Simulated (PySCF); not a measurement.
**Run report: CH₆Cl₂OSi₂, core-level calculation**

- system: CH₆Cl₂OSi₂
- method: delta-SCF UKS PBE0, pcX-2 on the ionised atom, pcseg-1 elsewhere, spin-free X2C (PySCF 2.14.0)

Figures and captions count atoms from 1; the log counts them from 0 in places.

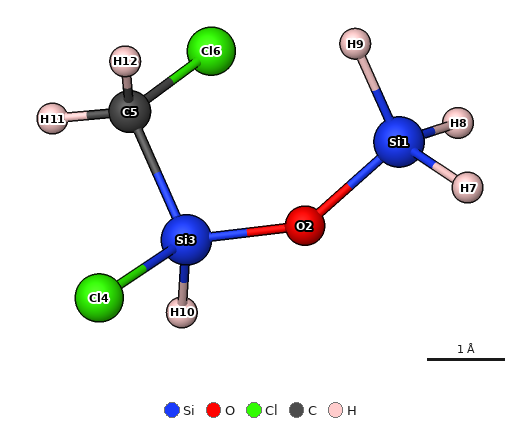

The input geometry (ball-and-stick view, seen at a tilt; atoms are numbered from 1 in the order of the input). Bond lengths as drawn: Cl–Si 2.06 Å, C–Cl 1.79 Å, C–H 1.10 Å, C–Si 1.88 Å, H–Si 1.48 to 1.49 Å and O–Si 1.64 to 1.67 Å.

Input file
```
{"job": {"kind": "xps", "xc": "PBE0"}, "charge": 0, "multiplicity": 1}
Si     1.799060     0.916911    -0.189885
O      1.031868    -0.549250     0.015288
Si    -0.373637    -1.290280     0.406423
Cl    -0.115101    -2.386489     2.136497
C     -1.692737    -0.006240     0.783471
Cl    -1.821919     1.095239    -0.625708
H      3.252133     0.702213     0.054151
H      1.586960     1.408537    -1.579302
H      1.269707     1.910000     0.791099
H     -0.783993    -2.211427    -0.677805
H     -2.677534    -0.463627     0.958085
H     -1.429794     0.594673     1.666372
```

The first line tells a small driver script what to run in PySCF; the rest is the geometry in Å.

Run as:
```bash
OMP_NUM_THREADS=1 python <driver script> task.json out
```

What the program printed
```
ground state, core basis on atom 0 (Si), 172 functions
  cycle   1  E = -1619.36641268  |g| = 6.92e-01
  cycle   2  E = -1619.20628646  |g| = 1.14e+00
  cycle   3  E = -1619.46073415  |g| = 9.70e-02
  cycle   4  E = -1619.46287714  |g| = 3.20e-02
  cycle   5  E = -1619.46317641  |g| = 7.25e-03
  cycle   6  E = -1619.46318593  |g| = 1.69e-03
  cycle   7  E = -1619.46318686  |g| = 6.05e-04
  cycle   8  E = -1619.46318773  |g| = 9.84e-05
  E(ground) = -1619.46410442 Eh
hole in Si 1s of atom 0
  cycle   1  E = -1550.57385779  |g| = 4.38e+00
  cycle   2  E = -1550.83663161  |g| = 1.94e+00
[... 107 cycles left out ...]
  cycle  10  E = -1515.72550961  |g| = 1.30e-04
  E(ion) = -1515.72648027 Eh   <S^2> = 0.7513   hole on atom = 1.000   binding energy = 2825.965 eV
hole in Cl 2p of atom 5
  cycle   1  E = -1611.52820817  |g| = 1.65e+00
  cycle   2  E = -1611.32441075  |g| = 1.33e+00
  cycle   3  E = -1611.89485697  |g| = 3.75e-01
  cycle   4  E = -1611.98420234  |g| = 1.05e-01
  cycle   5  E = -1611.98905929  |g| = 5.45e-02
  cycle   6  E = -1611.99052308  |g| = 8.18e-03
  cycle   7  E = -1611.99056109  |g| = 2.38e-03
  cycle   8  E = -1611.99056304  |g| = 1.36e-03
  cycle   9  E = -1611.99056555  |g| = 4.61e-04
  E(ion) = -1611.99151571 Eh   <S^2> = 0.7535   hole on atom = 1.001   binding energy = 206.460 eV
  2p3/2 = 205.748 eV   2p1/2 = 207.402 eV
```

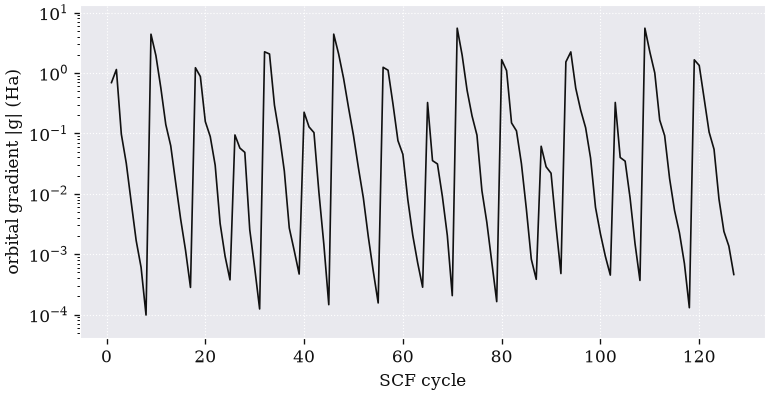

Convergence of the self-consistent field: orbital gradient |g| against the SCF cycle. All cycles printed in the log are drawn one after another.

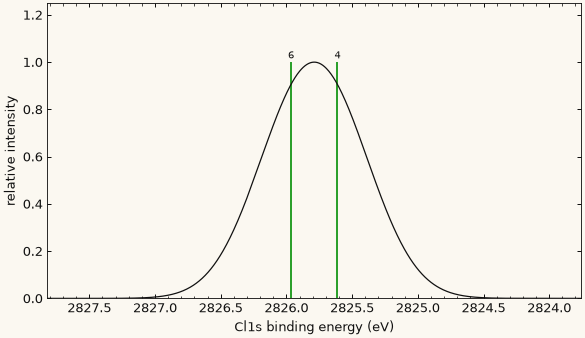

Cl1s binding energies by ΔSCF of the atoms computed, labelled by atom number, with a Gaussian envelope of 0.8 eV full width. They run from 2825.61 eV (atom 4) to 2825.97 eV (atom 6).

Results in brief

```json
{"quantity": "outcome", "value": "converged"}
{"quantity": "hardware", "value": "1 CPU thread, shared host"}
{"quantity": "wall time", "value": "1.9 min"}
{"quantity": "peak memory", "value": "0.7 GiB"}
```

Hardware used: one thread of Arm Neoverse V1. The machine was shared with other jobs.
